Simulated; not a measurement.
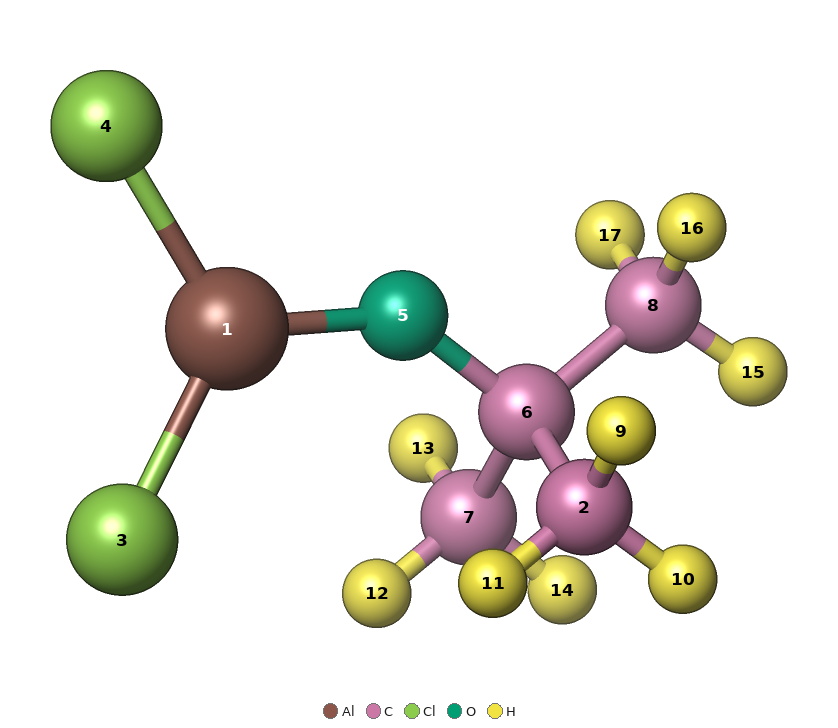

Atoms carry their numbers in the input. Computed geometry: PBE0-D4/def2-TZVP optimisation.

Estimate the angles Cl3–Al1–Cl4, Cl3–Al1–O5, Cl4–Al1–O5, Al1–O5–C6, C2–C6–C7, C2–C6–O5, O5–C6–C8, C2–C6–C8, C6–C2–H11, C6–C2–H9, C6–C2–H10, C6–C8–H15, C6–C8–H16.

```json
{"angle": "Cl3–Al1–Cl4", "degrees": "118.5"}
{"angle": "Cl3–Al1–O5", "degrees": "122.9"}
{"angle": "Cl4–Al1–O5", "degrees": "118.5"}
{"angle": "Al1–O5–C6", "degrees": "140.2"}
{"angle": "C2–C6–C7", "degrees": "110.7"}
{"angle": "C2–C6–O5", "degrees": "109.0"}
{"angle": "O5–C6–C8", "degrees": "106.7"}
{"angle": "C2–C6–C8", "degrees": "110.6"}
{"angle": "C6–C2–H11", "degrees": "110.7"}
{"angle": "C6–C2–H9", "degrees": "110.2"}
{"angle": "C6–C2–H10", "degrees": "110.9"}
{"angle": "C6–C8–H15", "degrees": "110.8"}
{"angle": "C6–C8–H16", "degrees": "110.2"}
```

The PBE0-D4/def2-TZVP run behind this (17 atoms in its input) took 69 s of wall time on one NVIDIA H100 GPU, with 4 threads of AMD EPYC 7R13. The host and GPU were shared, so the time is rough. The program was a development build.
